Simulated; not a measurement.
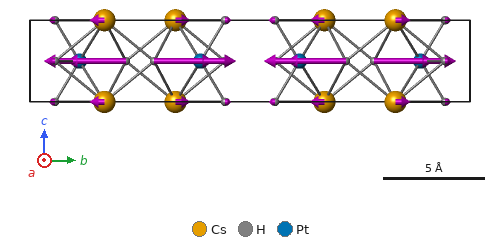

This is a relaxation of a crystal of CsH$_{3}$Pt (built on the ScSi3Ni-65 type type). The starting structure is drawn; purple arrows show the displacements (the part carried along by the change of the cell is left out), at their true length.

A ball-and-stick model of the conventional cell (2 times the calculation's cell), seen along the a axis. Lengths and directions refer to the drawn axes.

All numbers below come from DFT, PBEsol, plane waves, PAW. Settings: plane-wave cutoff 420 eV; k-point mesh 6 × 6 × 6; occupations fermi dirac; smearing width 0.03 eV; no spin polarisation; cell and atoms relaxed; force threshold 0.01 eV/Å; at most 120 steps.

Which element moves most?

Answer. Hydrogen: up to 2.99 Å, against 1.77 Å for platinum.

Describe the change and its energy.

Answer. Over 23 accepted moves (28 points after the start) the energy falls by 950 meV per atom. The largest force component goes from 2 to 0.00037 eV/Å. The pressure goes from −6.70 to 0.00 GPa. The line search rejected the trial steps at points 11, 17 of the run, counted from 0. At 3 points the geometry stayed and the basis and grid were re-selected for the new cell (energy shift of 2.6 meV per atom at most each time). The largest moves relative to the cell, 2.99 Å, are those of H atoms. By element the largest moves are H 2.99 Å, Pt 1.77 Å, Cs 0.75 Å. The volume changes by −1.5 %, with a 4.054 → 3.590 Å (−11.5 %), b 21.807 → 27.367 Å (+25.5 %), c 4.048 → 3.589 Å (−11.3 %). Some distances before and after: Cs–H 3.186 → 7.054 Å, Pt–Pt 4.890 → 2.602 Å, H–Pt 2.309 → 1.678 Å, H–Pt 2.356 → 1.796 Å. Near contacts open, among them: Cs–H (3.19 → 7.05 Å). Bond angles that change, for instance: Cs–H–Cs 79.3° → 68.4°. The space group stays Cmmm (No. 65).

Cost: the PBEsol relaxation behind this (10 atoms in its input) took 2.9 min of wall time on 4 threads of Arm Neoverse V1, with a peak memory of 0.72 GiB. Launch command: `dft run input.yaml --threads 4 --pin off --max-ram 4608MiB --backend cpu --events-out ev --progress --plain --runs-dir out`. The host was shared, so the time is rough. The program was a development build.
